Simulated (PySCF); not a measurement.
**Run report: Sr⁺, atomic calculation**

System: Sr⁺, configuration 1s2 2s2 2p6 3s2 3p6 3d10 4s2 4p6 5s1, multiplicity 2.
Method: unrestricted HF, STO-3G, non-relativistic, point nucleus (PySCF).

What the run reported:

```
                                             quantity                                                            value
                                              outcome                                                        converged
                                         total energy                                               −3099.0692 hartree
                                       kinetic energy                                                3097.1625 hartree
−E/T (1 by the virial theorem at the basis-set limit)                                                           1.0006
                                                 ⟨S²⟩                                                            0.751
                                       SCF iterations                                                                1
                                             hardware  1 thread of Intel Xeon, 54 GiB of memory available, shared host
```

What is odd here:

The input is odd on purpose: minimal basis. The program ran to the end. Its numbers are those of this setting; this run alone doesn't show how far the oddity moves them. Relativity is left out, which matters for an atom this heavy.

Input file:
```python
from pyscf import gto, scf, dft, mp, cc
import basis_set_exchange as bse
mol = gto.M(atom="Sr 0 0 0", charge=1, spin=1, symmetry="D2h",
            basis=gto.basis.parse(bse.get_basis("STO-3G", elements=["Sr"], fmt="nwchem", header=False)))
mf = scf.UHF(mol)
mf.irrep_nelec = {'Ag': (7, 6), 'B1g': (1, 1), 'B2g': (1, 1), 'B3g': (1, 1), 'B1u': (3, 3), 'B2u': (3, 3), 'B3u': (3, 3)}
mf.kernel()
```

The script is an equivalent of what the driver set up; the driver started from orbitals of its own, so the log can be shorter than this script's would be, and it computed the properties (radii, ⟨L²⟩, response) afterwards. It held the occupations shell by shell, which the script's counts by irreducible representation don't always enforce.

The run was one of a batch that the task file lists, launched with:
```bash
OMP_NUM_THREADS=1 python <driver script> TASK.json OUT
```

The program's output (extracts):
```
damping factor = 0
level_shift factor = 0
DIIS = <class 'pyscf.scf.diis.CDIIS'>
diis_start_cycle = 1
diis_space = 10
diis_damp = 0
SCF conv_tol = 1e-09
SCF conv_tol_grad = None
number electrons alpha = 19  beta = 18
cycle= 1 E= -3099.06917797322  delta_E= -8.9e-10  |g|= 1.05e-05  |ddm|= 4.74e-05
converged SCF energy = -3099.06917797322  <S^2> = 0.75068232  2S+1 = 2.0006822
```

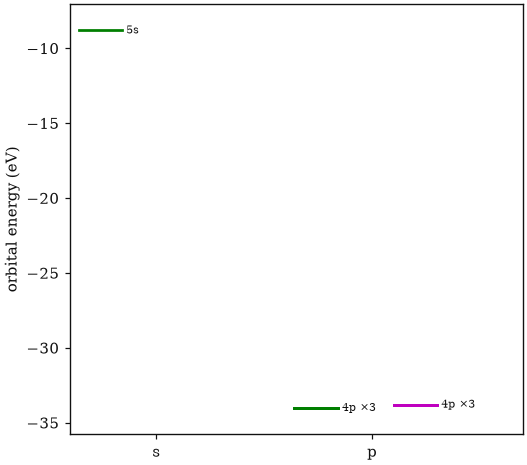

**Figure 1.** Orbital energies of the mean field, from the top down to −34.0 eV, by angular momentum, α spin at the left of each column and β at the right; ×n counts the orbitals under one label. The highest filled orbital is 5s α at −8.82 eV, the lowest empty one s β at −1.20 eV.

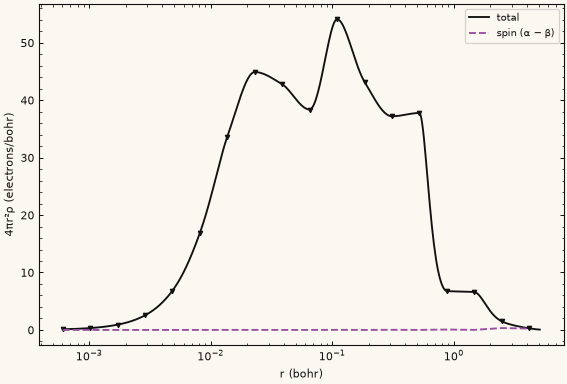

**Figure 2.** Spherically averaged radial density 4πr²ρ of the mean field and its spin part; markers are the stored points, which are sparse, and the line is a monotone interpolation between them. The largest stored value is 54.1 electrons/bohr at r = 0.11 bohr. Root-mean-square radii of the shells: 3d 0.500, 3s 0.536, 3p 0.541, 4s 1.55, 4p 1.73, 5s 3.38 bohr.

The PySCF run behind this needed 0.03 s on one thread of Intel Xeon 6975P-C. The machine was shared with other jobs, which can slow a run. Work shared with other runs, such as the integrals, isn't counted.
